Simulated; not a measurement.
## Local modes: H on an O site, positive in HfO2

Aim: the local vibrational modes of H on an O site, positive in HfO2, and how they hang on mass.

Main program and level: unnamed code; DFT PBEsol, scalar-relativistic, plane waves, PAW; PAW set soft_1.

**1. The host crystal**

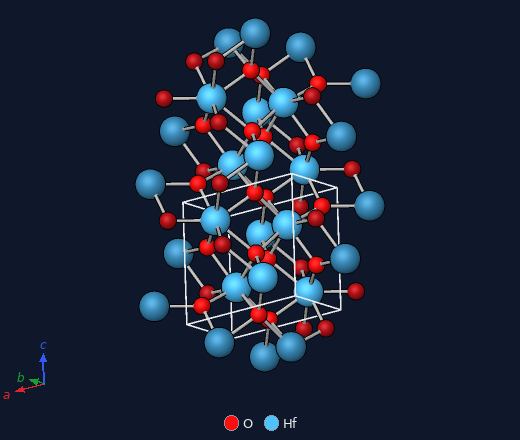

The cell as given, from a free direction (oxygen red, hafnium blue). 1×1×2 cells are drawn. Some periodic images of atoms are drawn too.

As a file:

```cif
data_structure
_symmetry_space_group_name_H-M 'P2_1/c'
_symmetry_Int_Tables_number 14
_cell_length_a 5.1180
_cell_length_b 5.1857
_cell_length_c 5.2841
_cell_angle_alpha 90.000
_cell_angle_beta 99.352
_cell_angle_gamma 90.000
_cell_volume 138.38
loop_
_atom_site_label
_atom_site_type_symbol
_atom_site_symmetry_multiplicity
_atom_site_Wyckoff_symbol
_atom_site_fract_x
_atom_site_fract_y
_atom_site_fract_z
_atom_site_occupancy
O1 O 4 e 0.44870 0.75810 0.48010 1
O2 O 4 e 0.07420 0.33160 0.34670 1
Hf1 Hf 4 e 0.27550 0.03970 0.20800 1
```

**2. Relaxation of the host**

The host crystal is relaxed at the same level, and its lengths set those of the cells that follow.

Input file input.yaml:

```yaml
crystal:
  lattice:
    - [5.118, 0.0, 0.0]
    - [0.0, 5.1857, 0.0]
    - [-0.8586630598, 0.0, 5.2138671406]
  atoms:
    - { symbol: O, position: [0.4487, 0.7581, 0.4801] }
    - { symbol: O, position: [0.5513, 0.2581, 0.0199] }
    - { symbol: O, position: [0.5513, 0.2419, 0.5199] }
    - { symbol: O, position: [0.4487, 0.7419, 0.9801] }
    - { symbol: O, position: [0.0742, 0.3316, 0.3467] }
    - { symbol: O, position: [0.9258, 0.8316, 0.1533] }
    - { symbol: O, position: [0.9258, 0.6684, 0.6533] }
    - { symbol: O, position: [0.0742, 0.1684, 0.8467] }
    - { symbol: Hf, position: [0.2755, 0.0397, 0.208] }
    - { symbol: Hf, position: [0.7245, 0.5397, 0.292] }
    - { symbol: Hf, position: [0.7245, 0.9603, 0.792] }
    - { symbol: Hf, position: [0.2755, 0.4603, 0.708] }
kpoints:
  mp_grid: { grid: [6, 6, 6] }
hamiltonian:
  xc: pbesol
  pseudopotentials: { kind: paw, paw: { folder: soft_1 }, xc_functional: pbe }
scf:
  occupations: { method: gaussian, width: 0.02 }
output:
  forces: true
  stress: true
  eigenvalues: true
relax:
  adjacent_minimum: "off"
  f_tol: 0.002
  max_steps: 60
  cell: { stress_tol: 0.02 }
```

Run with:

```bash
dft run input.yaml --threads 16 --pin off --max-ram 40960MiB --backend cpu --events-out ev --progress --plain --runs-dir out
```

Numbers of over 12 decimals in the logs are rounded to 6 here.

Log:

```text
The last accepted step is kept in <dir> (removed where the run ends without a failure and the disk answers)
Engine: dft, aarch64-unknown-linux-gnu
Pseudopotentials: kind: paw
Pseudopotential: O, paw, valence charge 6, recommended cutoff 420 eV (normal), soft_1/O.paw
Pseudopotential: Hf, paw, valence charge 26, recommended cutoff 420 eV (normal), soft_1/Hf.paw
Functional definition: PBEsol
[...]
- { symbol: O, position: [0.071178, 0.337254, 0.340942] }
    - { symbol: O, position: [0.928822, 0.837254, 0.159058] }
    - { symbol: O, position: [0.928822, 0.662746, 0.659058] }
    - { symbol: O, position: [0.071178, 0.162746, 0.840942] }
    - { symbol: Hf, position: [0.277150, 0.042971, 0.208172] }
    - { symbol: Hf, position: [0.722850, 0.542971, 0.291828] }
    - { symbol: Hf, position: [0.722850, 0.957029, 0.791828] }
    - { symbol: Hf, position: [0.277150, 0.457029, 0.708172] }
[key lines of the parts left out:]
SCF converged after 6 iterations
Free energy (F): -66904.260435 eV
Fermi energy:    14.976861 eV
P = ⅓ Tr σ = 0.0003 GPa (0.003 kbar)
```

Run time: 56 s. Hardware: 16 threads of Arm Neoverse V2, shared host; peak memory 1.7 GiB; 14 min of CPU time.

Relaxation path:

| step | energy less that of the first step (eV) | largest force component (eV/Å) | pressure (GPa) | volume (Å³) |
| --- | --- | --- | --- | --- |
| 1 | 0.0000 | 0.3925 | -1.51 | 138.38 |
| 2 | -0.0197 | 0.2130 | 0.23 | 137.00 |
| 3 | -0.0384 | 0.0554 | 0.05 | 137.27 |
| 4 | -0.0394 | 0.0329 | 0.00 | 137.32 |
| 5 | -0.0402 | 0.0361 | -0.17 | 137.32 |
| 6 | -0.0412 | 0.0198 | 0.08 | 137.16 |
| 7 | -0.0412 | 0.0019 | 0.00 | 137.19 |
| 8* | -0.0374 | 0.0019 | -0.05 | 137.19 |
| 9 | -0.0376 | 0.0009 | 0.00 | 137.15 |
| 10* | -0.0374 | 0.0010 | 0.00 | 137.15 |

Relaxation steps marked * repeat the geometry before them on a plane-wave basis chosen anew for their cell, so energy and pressure can jump there.

The run keeps the 4 symmetry operations that it works with, so distortions that break them were not tested.

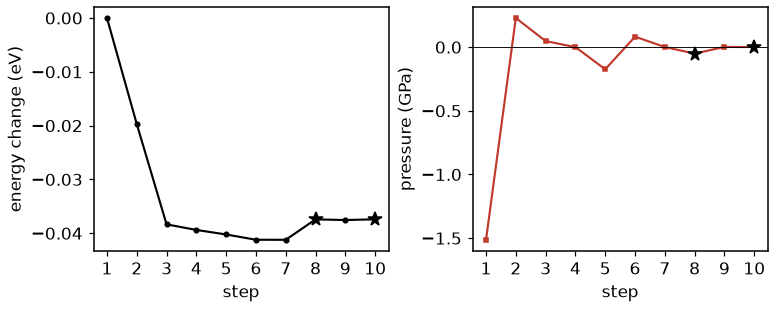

Energy and pressure along the relaxation. Stars mark steps on a basis chosen anew.

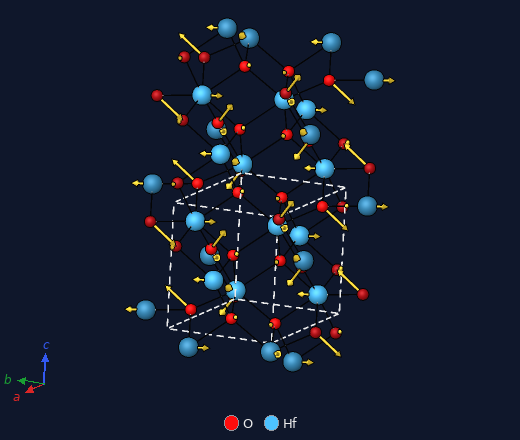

Displacements in the relaxation, exaggerated, measured against the changing cell; the longest in the cell stands for 0.04 Å. 1×1×2 cells are drawn. Some periodic images of atoms are drawn too.

| cell as run | before | after | change |
| --- | --- | --- | --- |
| a (Å) | 5.118 | 5.097 | -0.4 % |
| b (Å) | 5.186 | 5.178 | -0.2 % |
| c (Å) | 5.284 | 5.272 | -0.2 % |
| β (°) | 99.35 | 99.62 | +0.3 % |
| volume (Å³/atom) | 11.53 | 11.43 | -0.9 % |

The atoms that moved most (Å, as changes of fractional coordinates times the final cell):

| atom | dx | dy | dz | length |
| --- | --- | --- | --- | --- |
| O8 | -0.010 | -0.029 | -0.030 | 0.043 |
| O6 | 0.010 | 0.029 | 0.030 | 0.043 |
| O7 | 0.010 | -0.029 | 0.030 | 0.043 |
| O5 | -0.010 | 0.029 | -0.030 | 0.043 |
| Hf9 | 0.008 | 0.017 | 0.001 | 0.019 |
| Hf11 | -0.008 | -0.017 | -0.001 | 0.019 |
| Hf12 | 0.008 | -0.017 | 0.001 | 0.019 |
| Hf10 | -0.008 | 0.017 | -0.001 | 0.019 |

Final coordinates:

```cif
data_structure
_symmetry_space_group_name_H-M 'P 1'
_symmetry_Int_Tables_number 1
_cell_length_a 5.0965
_cell_length_b 5.1776
_cell_length_c 5.2717
_cell_angle_alpha 90.000
_cell_angle_beta 99.618
_cell_angle_gamma 90.000
_cell_volume 137.15
loop_
_atom_site_label
_atom_site_type_symbol
_atom_site_fract_x
_atom_site_fract_y
_atom_site_fract_z
_atom_site_occupancy
O1 O 0.44716 0.75818 0.47999 1
O2 O 0.55284 0.25818 0.02001 1
O3 O 0.55284 0.24182 0.52001 1
O4 O 0.44716 0.74182 0.97999 1
O5 O 0.07118 0.33725 0.34094 1
O6 O 0.92882 0.83725 0.15906 1
O7 O 0.92882 0.66275 0.65906 1
O8 O 0.07118 0.16275 0.84094 1
Hf9 Hf 0.27715 0.04297 0.20817 1
Hf10 Hf 0.72285 0.54297 0.29183 1
Hf11 Hf 0.72285 0.95703 0.79183 1
Hf12 Hf 0.27715 0.45703 0.70817 1
```

Numbers from this step:

```yaml
pressure: 2.60e-4 GPa
gap_on_the_k_mesh: 3.967 eV
volume_per_atom: 11.43 Å³
```

The largest force component left is 0.96 meV/Å.

(Continued in part 2 of 3.)

[Logs are printed without paths, hosts, clocks, repeated set-up lines and the standing remarks that a program may print on its own settings, such as how far it seeks lower states.]

[Hosts, paths, dates, database ids (printed as entryN), source tags and the programs' standing remarks are cut or masked in the printed files.]
